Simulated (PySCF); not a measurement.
Atomic calculation for Rb

Rb, configuration 1s2 2s2 2p6 3s2 3p6 3d10 4s2 4p6 5s1, multiplicity 2. Computed at this level: unrestricted MN15, def2-SVP with ECP28, scalar-relativistic core potential (PySCF).

**Input file**
```python
from pyscf import gto, scf, dft, mp, cc
import basis_set_exchange as bse
txt = bse.get_basis("def2-SVP", elements=["Rb"], fmt="nwchem", header=False)
cut = txt.index("\nECP")
mol = gto.M(atom="Rb 0 0 0", charge=0, spin=1, symmetry="D2h",
            basis=gto.basis.parse(txt[:cut]),
            ecp={"Rb": gto.basis.parse_ecp(txt[cut:])})
mf = dft.UKS(mol, xc="MN15")
mf.irrep_nelec = {'Ag': (2, 1), 'B1u': (1, 1), 'B2u': (1, 1), 'B3u': (1, 1)}
mf.kernel()
```

The script is an equivalent of what the driver set up; the driver started from orbitals of its own, so the log can be shorter than this script's would be, and it computed the properties (radii, ⟨L²⟩, response) afterwards. It also set what the script leaves out: ang = 26. It held the occupations shell by shell, which the script's counts by irreducible representation don't always enforce.

Hardware: 1 thread of Intel Xeon, 7 GiB of memory available, shared host.

Launched within a batch (the task file carries these settings):
```bash
OMP_NUM_THREADS=1 python <driver script> TASK.json OUT
```

**Output (extracts)**
```
damping factor = 0
level_shift factor = 0
DIIS = <class 'pyscf.scf.diis.CDIIS'>
diis_start_cycle = 1
diis_space = 10
diis_damp = 0
SCF conv_tol = 1e-09
SCF conv_tol_grad = None
number electrons alpha = 5  beta = 4
XC functionals = MN15
    H. S. Yu, X. He, S. L. Li, and D. G. Truhlar.,  Chem. Sci. 7, 5032-5051 (2016)
    H. S. Yu, X. He, S. L. Li, and D. G. Truhlar.,  Chem. Sci. 7, 5032-5051 (2016)
cycle= 1 E= -24.0445967119952  delta_E= -0.00187  |g|= 0.00642  |ddm|= 0.227
cycle= 2 E= -24.0446620860669  delta_E= -6.54e-05  |g|= 0.00138  |ddm|= 0.0398
cycle= 3 E= -24.0446660615421  delta_E= -3.98e-06  |g|= 0.000466  |ddm|= 0.0157
cycle= 4 E= -24.0446664542865  delta_E= -3.93e-07  |g|= 7.37e-05  |ddm|= 0.00486
cycle= 5 E= -24.0446664950095  delta_E= -4.07e-08  |g|= 2.54e-06  |ddm|= 0.00303
cycle= 6 E= -24.0446664950414  delta_E= -3.2e-11  |g|= 3.91e-08  |ddm|= 8.62e-05
converged SCF energy = -24.0446664950414  <S^2> = 0.75038827  2S+1 = 2.0003882
```

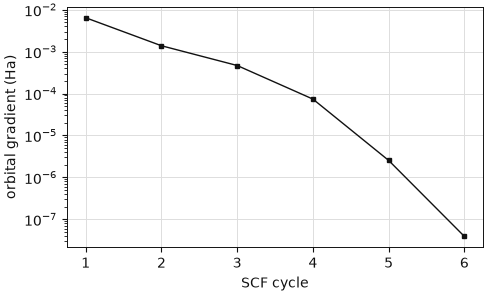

**Figure 1.** Convergence: orbital gradient against the SCF cycle. The residual falls at every step. It goes from 0.0064 to 3.9×10⁻⁸ in 6 steps.

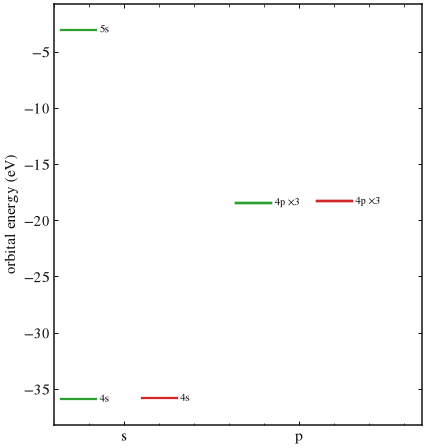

**Figure 2.** Orbital energies of the mean field, from the top down to −35.9 eV, by angular momentum, α spin at the left of each column and β at the right; ×n counts the orbitals under one label. The highest filled orbital is 5s α at −3.04 eV, the lowest empty one p α at −0.0387 eV.

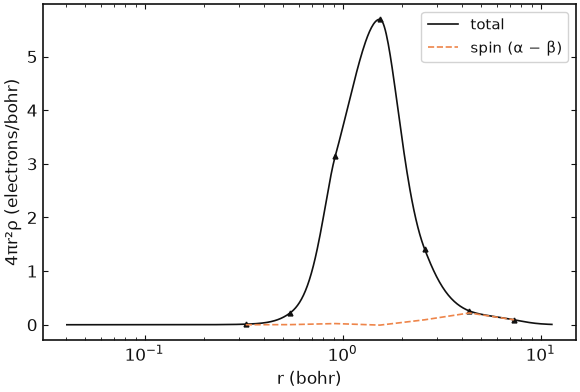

**Figure 3.** Spherically averaged radial density 4πr²ρ of the mean field (valence electrons alone, under a core potential) and its spin part; markers are the stored points, which are sparse, and the line is a monotone interpolation between them. The largest stored value is 5.70 electrons/bohr at r = 1.5 bohr. Root-mean-square radii of the shells: 4s 1.57, 4p 1.87, 5s 5.66 bohr.

**What the run reported**

| quantity | value |
| --- | --- |
| outcome | converged |
| total energy (valence electrons, under a core potential) | −24.044666 hartree |
| ⟨S²⟩ | 0.750 |
| SCF iterations | 6 |

**What is odd here**

This input holds a deliberate oddity: angular grid far too coarse. The program ran to the end. The state is spherical (⟨L²⟩ = 0), so a coarse angular grid should matter little or not at all here.

Cost: the PySCF run behind this took 0.06 s (wall time) on one thread of Intel Xeon Platinum 8488C. The machine was shared, so the time is rough. Work shared with other runs, such as the integrals, isn't counted.
